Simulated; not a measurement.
# Cr(110) / 3 layers Fe(110) / Cr(110): conductance against the length of the lead, part 2 of 2

A convergence study of Cr(110) / 3 layers Fe(110) / Cr(110) over the length of the lead.

unnamed code; plane-wave DFT, PBE, PAW files, collinear spin; ballistic transport by layer matching (Landauer), zero bias.

So far, junction conductance per cell (G₀): step 3 (rung 3) 0.419. Also lead conductance per cell (G₀): step 3 0.849.

## (4) Rung 4

This rung of a ladder sets the length of the lead to 13 layers.

System of this step: Cr(110) / 3 layers Fe(110) / Cr(110). The cell holds 16 atoms: 13 Cr and 3 Fe. Its edges and angles: a = 2.498 Å, b = 2.498 Å, c = 32.518 Å, α = 90.0°, β = 90.0°, γ = 109.5°. It derives from Cr and Fe. Regions: lead, 13 atoms (13 Cr); films, 3 atoms (3 Fe). The structure is stacked along c, and the current runs across the ab planes.

Input file input.yaml:

```yaml
crystal:
  lattice:
    - [1.44195, -2.0392252463, 0.0]
    - [1.44195, 2.0392252463, 0.0]
    - [0.0, 0.0, 32.5175377813]
  atoms:
    - { symbol: Cr, position: [0.0, 0.0, 0.0313557758] }
    - { symbol: Cr, position: [0.5, 0.5, 0.0940673273] }
    - { symbol: Cr, position: [0.0, 0.0, 0.1567788788] }
    - { symbol: Cr, position: [0.5, 0.5, 0.2194904304] }
    - { symbol: Cr, position: [0.0, 0.0, 0.2822019819] }
    - { symbol: Cr, position: [0.5, 0.5, 0.3449135334] }
    - { symbol: Fe, position: [0.0, 0.0, 0.4070609475], spin: 3.0 }
    - { symbol: Fe, position: [0.5, 0.5, 0.4686442242], spin: 3.0 }
    - { symbol: Fe, position: [0.0, 0.0, 0.5302275009], spin: 3.0 }
    - { symbol: Cr, position: [0.5, 0.5, 0.592374915] }
    - { symbol: Cr, position: [0.0, 0.0, 0.6550864666] }
    - { symbol: Cr, position: [0.5, 0.5, 0.7177980181] }
    - { symbol: Cr, position: [0.0, 0.0, 0.7805095696] }
    - { symbol: Cr, position: [0.5, 0.5, 0.8432211212] }
    - { symbol: Cr, position: [0.0, 0.0, 0.9059326727] }
    - { symbol: Cr, position: [0.5, 0.5, 0.9686442242] }
magnetization:
  spin_polarized: true
kpoints:
  mp_grid: { grid: [13, 13, 1] }
hamiltonian:
  xc: pbe
scf:
  occupations: { method: fermi_dirac, width: 0.1 }
output:
  transmission:
    leads: [[0, 1]]
    kmesh: [20, 20]
    e_range: [-0.27, 0.27]
    de: 0.036
```

The run is started by

```
$ dft run input.yaml --threads 4 --pin off --max-ram 8192MiB --backend cpu --events-out ev --progress --plain --runs-dir out
```

Numbers of over 12 decimals in the logs are rounded to 6 here.

Log:

```text
[...]
Crystal: 16 atoms, lattice volume = 191.233 Å³
Basis set: ecut = 420 eV, 3703 PW (Γ)
Bands: 144, of which v1, the nominal top of the filled ones, is band 115 counted from 1 (114 counted from 0)
Symmetry: 8 space group operations
[...]
k-points: 49 of 169
[...]
Starting moments: Σ|m| = 9 μB on 3 of 16 sites
[...]
points     : 111, standing for a mesh of 20 x 20
[...]
filled         : 17.8 meV under the level at which it is neutral
    channels       : 9.250000e-1 up, 9.250000e-1 down
[...]
slowest decay  : 0.0698 /Å at (0.4500, 0.1000)
  junction   : crystal 0 to crystal 0, -0.70 to 29.78 Å
    transmission   : 2.641119e-1 up, 5.930256e-1 down
[...]
resistance     : 6.7790e-4 Ω µm² beyond half of each lead's own
[key lines of the parts left out:]
SCF converged after 24 iterations
Magnetization: 6.2969 μB (118.1484 up, 111.8516 down)
Free energy (F): -57351.953315 eV
Fermi energy:    18.482325 eV
```

Run time: 7.7 min. Hardware: 4 threads of Arm Neoverse N1, shared host; peak memory 2.3 GiB; 29 min of CPU time.

This step gave:

| Item | Value |
| --- | --- |
| free energy | -57351.9533 eV |
| energy at zero smearing | -57351.7567 eV |
| Fermi energy | 18.48 eV |
| magnetization | 6.297 μB |
| absolute magnetization | 7.544 μB |
| step of the lead's potential | 2 meV |
| ballistic conductance of the lead | 1.13e15 S/m² |
| estimated errors of the lead's conductance | 0, 12.8, 3 % (band edges, k-mesh, distance from neutral) |
| lead conductance per cell | 0.8613 G₀ |
| conductance of the junction | 5.55e14 S/m² |
| junction conductance per cell | 0.4210 G₀ |
| estimated errors of the junction's conductance | 0.1, 0.2, 13.3, 0.8, 2 % (energy step, band edges, k-mesh, leads' steps, distance from neutral) |
| area resistance that the stack adds (contact term taken off, spin by spin) | 0.6779 fΩ m² |

The conductance of the junction is 5.5e14 S/m², 0.53 % over the 5.5e14 S/m² of the last finished run, within the error estimates, leads' steps apart, of 13 and 13 %.

## (5) Rung 5

This rung of a ladder sets the length of the lead to 17 layers.

System of this step: Cr(110) / 3 layers Fe(110) / Cr(110). The cell holds 20 atoms: 17 Cr and 3 Fe. Cell: a = 2.498 Å, b = 2.498 Å, c = 40.674 Å, α = 90.0°, β = 90.0°, γ = 109.5°. It derives from Cr and Fe. Regions: lead, 17 atoms (17 Cr); films, 3 atoms (3 Fe). The structure is stacked along c, and the current runs across the ab planes.

Input file input.yaml:

```yaml
crystal:
  lattice:
    - [1.44195, -2.0392252463, 0.0]
    - [1.44195, 2.0392252463, 0.0]
    - [0.0, 0.0, 40.6744387663]
  atoms:
    - { symbol: Cr, position: [0.0, 0.0, 0.0250676507] }
    - { symbol: Cr, position: [0.5, 0.5, 0.0752029521] }
    - { symbol: Cr, position: [0.0, 0.0, 0.1253382535] }
    - { symbol: Cr, position: [0.5, 0.5, 0.1754735549] }
    - { symbol: Cr, position: [0.0, 0.0, 0.2256088562] }
    - { symbol: Cr, position: [0.5, 0.5, 0.2757441576] }
    - { symbol: Cr, position: [0.0, 0.0, 0.325879459] }
    - { symbol: Cr, position: [0.5, 0.5, 0.3760147604] }
    - { symbol: Fe, position: [0.0, 0.0, 0.4256990572], spin: 3.0 }
    - { symbol: Fe, position: [0.5, 0.5, 0.4749323493], spin: 3.0 }
    - { symbol: Fe, position: [0.0, 0.0, 0.5241656415], spin: 3.0 }
    - { symbol: Cr, position: [0.5, 0.5, 0.5738499382] }
    - { symbol: Cr, position: [0.0, 0.0, 0.6239852396] }
    - { symbol: Cr, position: [0.5, 0.5, 0.674120541] }
    - { symbol: Cr, position: [0.0, 0.0, 0.7242558424] }
    - { symbol: Cr, position: [0.5, 0.5, 0.7743911438] }
    - { symbol: Cr, position: [0.0, 0.0, 0.8245264451] }
    - { symbol: Cr, position: [0.5, 0.5, 0.8746617465] }
    - { symbol: Cr, position: [0.0, 0.0, 0.9247970479] }
    - { symbol: Cr, position: [0.5, 0.5, 0.9749323493] }
magnetization:
  spin_polarized: true
kpoints:
  mp_grid: { grid: [13, 13, 1] }
hamiltonian:
  xc: pbe
scf:
  occupations: { method: fermi_dirac, width: 0.1 }
output:
  transmission:
    leads: [[0, 1]]
    kmesh: [20, 20]
    e_range: [-0.27, 0.27]
    de: 0.036
```

Log:

```text
[...]
Crystal: 20 atoms, lattice volume = 239.203 Å³
Basis set: ecut = 420 eV, 4637 PW (Γ)
Bands: 177, of which v1, the nominal top of the filled ones, is band 143 counted from 1 (142 counted from 0)
Symmetry: 8 space group operations
[...]
k-points: 49 of 169
[...]
Starting moments: Σ|m| = 9 μB on 3 of 20 sites
[...]
points     : 111, standing for a mesh of 20 x 20
[...]
filled         : 18.9 meV under the level at which it is neutral
    channels       : 9.250000e-1 up, 9.250000e-1 down
[...]
slowest decay  : 0.0696 /Å at (0.4500, 0.1000)
  junction   : crystal 0 to crystal 0, -0.70 to 37.94 Å
    transmission   : 2.631107e-1 up, 5.924186e-1 down
[...]
resistance     : 6.7942e-4 Ω µm² beyond half of each lead's own
[key lines of the parts left out:]
SCF converged after 25 iterations
Magnetization: 6.2625 μB (146.1312 up, 139.8688 down)
Free energy (F): -70862.903300 eV
Fermi energy:    18.505905 eV
```

Run time: 12 min. Hardware: 4 threads; peak memory 3.3 GiB.

This step gave:

```yaml
free_energy: -70862.9033 eV
energy_at_zero_smearing: -70862.6627 eV
fermi_energy: 18.51 eV
magnetization: 6.262 μB
step_of_the_lead_s_potential: 0.3 meV
estimated_errors_of_the_lead_s_conductance: 0, 12.8, 3.2 % (band edges, k-mesh, distance from neutral)
lead_conductance_per_cell: 0.8597 G₀
conductance_of_the_junction: 5.54e14 S/m²
junction_conductance_per_cell: 0.4207 G₀
estimated_errors_of_the_junction_s_conductance: 0.1, 1.3, 13.3, 0.1, 2.1 % (energy step, band edges, k-mesh, leads' steps, distance from neutral)
area_resistance_that_the_stack_adds_contact_term_taken_off_spin_by_spin: 0.6794 fΩ m²
```

Per spin. Transmission, zone mean against energy, zero at the Fermi level:

```tsv
energy (eV)	T up	T down
-0.270	0.327	0.587
-0.234	0.305	0.577
-0.198	0.284	0.555
-0.162	0.263	0.539
-0.126	0.256	0.537
-0.090	0.241	0.557
-0.054	0.231	0.571
-0.018	0.234	0.573
0.018	0.263	0.592
0.054	0.275	0.630
0.090	0.282	0.646
0.126	0.289	0.661
0.162	0.280	0.674
0.198	0.303	0.704
0.234	0.289	0.722
0.270	0.303	0.770
```

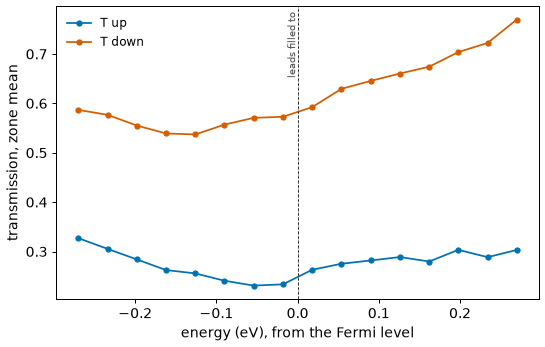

Transmission, zone mean against energy.

The conductance of the junction is 5.5e14 S/m², 0.083 % under the 5.5e14 S/m² of the last finished run, within the error estimates, leads' steps apart, of 13 and 13 %.

## (6) Cost and result by level

Times are for 4 threads of Arm Neoverse N1, shared host. The runs compared:

```tsv
no.	rung (layers)	conductance of the junction (S/m²)	area resistance that the stack adds (contact term taken off, spin by spin) (fΩ m²)	time	memory (GiB)
1	9	5.52e14	0.6673	4.6 min	1.5
2	13	5.55e14	0.6779	7.7 min	2.3
3	17	5.54e14	0.6794	12 min	3.3
```

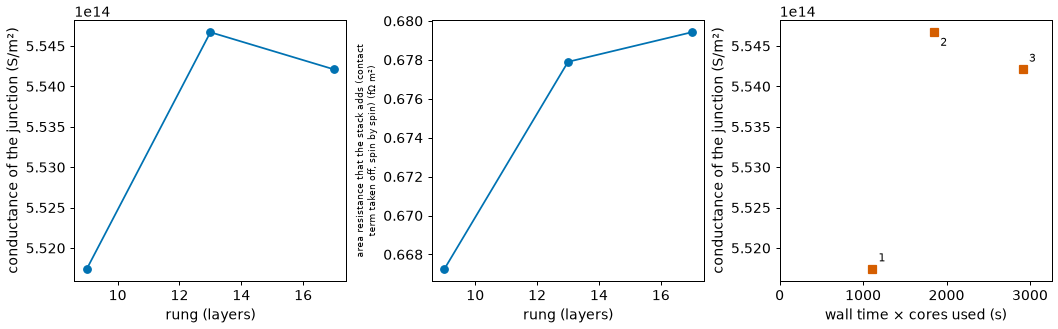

The series as plots; the last panel sets the first result against cost, with the runs numbered as in the table.

The runs together, line t_junction_0_up. t_junction_0_up against energy, zero at the Fermi level:

```tsv
energy (eV)	9	13	17
-0.270	0.326	0.325	0.327
-0.234	0.323	0.302	0.305
-0.198	0.285	0.282	0.284
-0.162	0.264	0.262	0.263
-0.126	0.258	0.255	0.256
-0.090	0.248	0.239	0.241
-0.054	0.231	0.231	0.231
-0.018	0.231	0.236	0.234
0.018	0.259	0.264	0.263
0.054	0.274	0.276	0.275
0.090	0.281	0.282	0.282
0.126	0.287	0.292	0.289
0.162	0.279	0.280	0.280
0.198	0.300	0.305	0.303
0.234	0.287	0.291	0.289
0.270	0.302	0.304	0.303
```

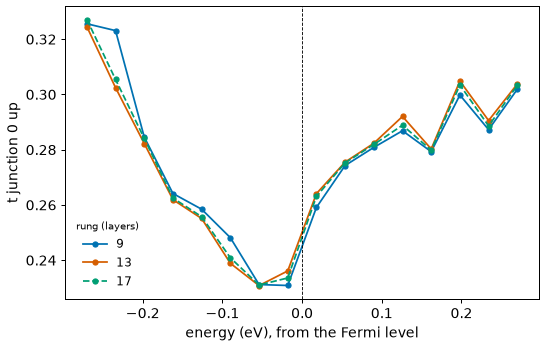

t_junction_0_up against energy.

## (7) Outcome

* conductance, length of the lead 9: 0.5517×10¹⁵ S/m²
* conductance, length of the lead 13: 0.5547×10¹⁵ S/m²
* conductance, length of the lead 17: 0.5542×10¹⁵ S/m²

What this shows: Over the ladder the conductance spans 0.53 %. Distance from the last rung (17, 12 min): 7: 0.079 % in 4.6 min; 9: 0.45 % in 4.6 min; 13: 0.083 % in 7.7 min. From 7 on, every rung lies within 2 % of the last, at 38 % of its time. That rung is coarser than advised, so other results of it aren't to be trusted. The area resistance, a difference of two terms and so more sensitive, spans 0.667 to 0.679 fΩ m² over the rungs at advised settings. The last rung is a reference, not a proven limit, and errors from the settings that all rungs share don't show in this ladder. One magnetic start was tried, and the two spins conduct in parallel without mixing. Among the rungs at advised settings, the program's error estimate for the conductance, leads' steps apart, is near 13 %. Fe(110) is stretched by 0.61 % in plane to fit Cr(110), at its own atomic volume.

[Logs are printed without paths, hosts, clocks, repeated set-up lines and the standing remarks that a program may print on its own settings, such as how far it seeks lower states.]

[Hosts, paths, dates, database ids (printed as entryN), source tags and the programs' standing remarks are cut or masked in the printed files.]
